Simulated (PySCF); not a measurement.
**C2H4F2S: excited-state calculation**

C2H4F2S, SMILES FCSCF, computed with TDA (B3LYP)/def2-SVP, RKS (PySCF 2.14.0).

The geometry comes from this level: GFN2-xTB.

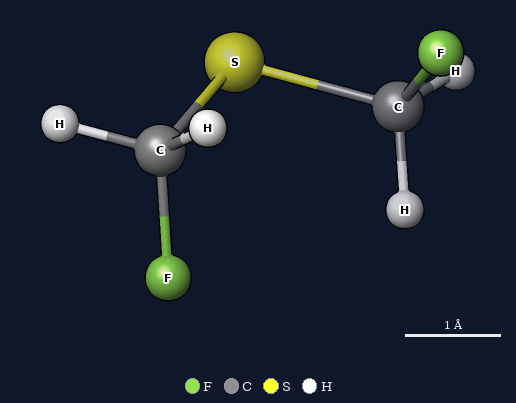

The structure as given in the input (ball-and-stick view, seen at a tilt). Bond lengths as drawn: C–F 1.36 Å, C–H 1.09 Å and C–S 1.82 Å.

Input (calc.py):
```python
from pyscf import gto, dft, tdscf

mol = gto.Mole()
mol.atom = '''
F        0.209210      -0.331020      -1.924700
C        0.888130       0.371850      -0.977230
S        0.954980      -0.534260       0.595970
C       -0.804910      -0.418360       1.028570
F       -1.154870       0.859680       1.341830
H        0.375340       1.325600      -0.829310
H        1.915080       0.510300      -1.319300
H       -1.413280      -0.738170       0.178440
H       -0.969690      -1.045620       1.905730
'''
mol.basis = 'def2-svp'
mol.max_memory = 1860
mol.verbose = 3
mol.charge = 0
mol.spin = 0
mol.build()

mf = dft.RKS(mol)
mf.xc = 'b3lyp'
mf.conv_tol = 1e-10
mf.grids.level = 8
mf.kernel()
if not mf.converged:
    mf = mf.newton().run(mf.mo_coeff, mf.mo_occ)

energy = mf.e_tot
print(f'total energy: {energy:.8f} hartree')

td = tdscf.TDA(mf)
td.nstates = 3
td.kernel()
td.analyze()
roots = td.e * 27.211386
osc = td.oscillator_strength()
print('state   eV      nm      f')
for i, (w, f) in enumerate(zip(roots, osc), 1):
    print('%3d %9.4f %8.1f %9.5f' % (i, w, 1239.842 / w, f))
```

Run on 1 thread of Arm Neoverse V1, 24 GiB of memory available, shared host.

Run as:
```bash
OMP_NUM_THREADS=1 python calc.py
```

Output:
```
converged SCF energy = -676.147789417387
total energy: -676.14778942 hartree
Excitation energies (eV)
[6.45579836 7.41484579 8.33152199]

** Singlet excitation energies and oscillator strengths **
state   eV      nm      f
  1    6.4558    192.1   0.00090
  2    7.4148    167.2   0.01545
  3    8.3315    148.8   0.00270
```

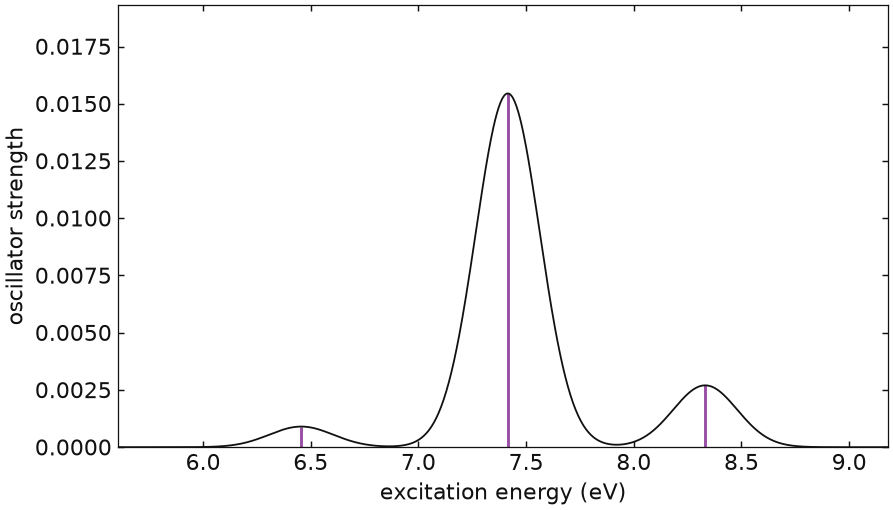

Computed excitations as sticks (degenerate states added up, dark ones marked on the axis), with a Gaussian envelope of 0.35 eV full width at half maximum, scaled to the tallest. Of the 3 states the lowest lies at 6.46 eV (f = 0.001); the strongest line is at 7.41 eV, or 167 nm (f = 0.015).

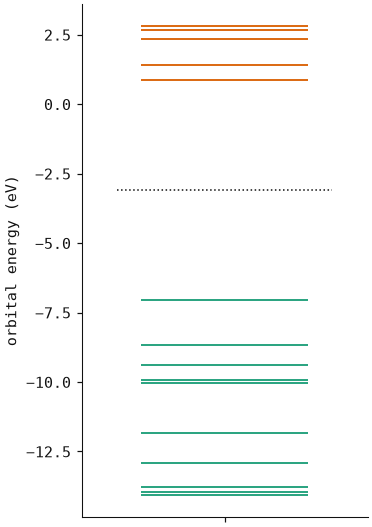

Orbital energies near the frontier; the dotted line parts filled from empty levels, and levels within 0.02 eV of each other stand side by side. Highest filled −7.04 eV, lowest empty 0.86 eV, 7.90 eV apart.

Summary:

| quantity | value |
| --- | --- |
| outcome | converged |
| total energy | −676.147789 hartree |
| basis functions | 94 |
| HOMO | −7.04 eV |
| LUMO | 0.86 eV |
| dipole moment | 0.20 D |
| lowest excitation | 6.46 eV |
| wall time | 8.4 min |
| peak memory | 1.2 GiB |
